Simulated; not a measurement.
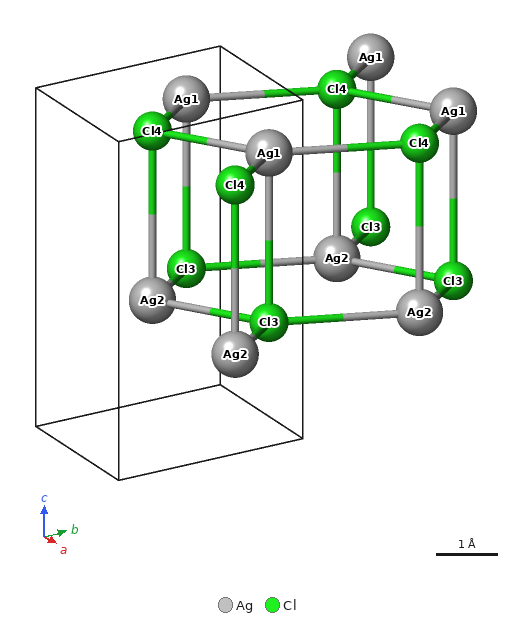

Figure 1. The structure (ball-and-stick view of the cell of the calculation, repeated 2 × 2 × 1, seen slightly off an axis; atoms are numbered from 1 in the order of the input). An atom can appear more than once, as a periodic image.

Run report: AgCl, single-point calculation

The run: single-point calculation of AgCl (4 atoms in the cell). Method and program: DFT, LDA, plane waves, PAW.

The structure was built on a prototype by a generator. The geometry comes from this level: r2SCAN.

### The input
```yaml
crystal:
  lattice:
    - [4.5197423908, 0.0, 0.0]
    - [-2.2598711954, 3.914211729, 0.0]
    - [0.0, 0.0, 5.722498068]
  atoms:
    - { symbol: Ag, position: [0.3333333333, 0.6666666667, -0.0622203148] }
    - { symbol: Ag, position: [0.6666666667, 0.3333333333, 0.4377796852] }
    - { symbol: Cl, position: [0.3333333333, 0.6666666667, 0.4372203148] }
    - { symbol: Cl, position: [0.6666666667, 0.3333333333, 0.9372203148] }
kpoints:
  mp_grid: { grid: [6, 6, 4] }
hamiltonian:
  xc: lda
scf:
  occupations: { method: fixed }
output:
  optics:
    e_range: [12, 0]
    de: 0.05
    sigma: 0.25
    scissors: 2.5
    scheme: fermi_dirac
    bands: auto
```

Run as:
```bash
dft run input.yaml --threads 4 --pin off --max-ram 3686MiB --backend cpu --events-out ev --progress --plain --runs-dir out
```

### The program's output
```
Error: invalid value for `output.optics.e_range`: [12, 0] eV must be finite with min < max
```

### What the run reported

```json
{"quantity": "outcome", "value": "refused by the program"}
{"quantity": "space group (tolerance 0.01 Å)", "value": "P6₃/mmc (194)"}
{"quantity": "hardware", "value": "4 threads of Arm Neoverse V2, 24 GiB of memory available, shared host"}
```

### Diagnosis

Some settings of this run were drawn to be unusual or wrong. The program refused the input: “invalid value for `output.optics.e_range`: [12, 0] eV must be finite with min < max”

Cost: the run behind this (4 atoms in its input) lasted 0.1 s of wall time on 4 threads of Arm Neoverse V2. The machine was shared, and the program was a development build.
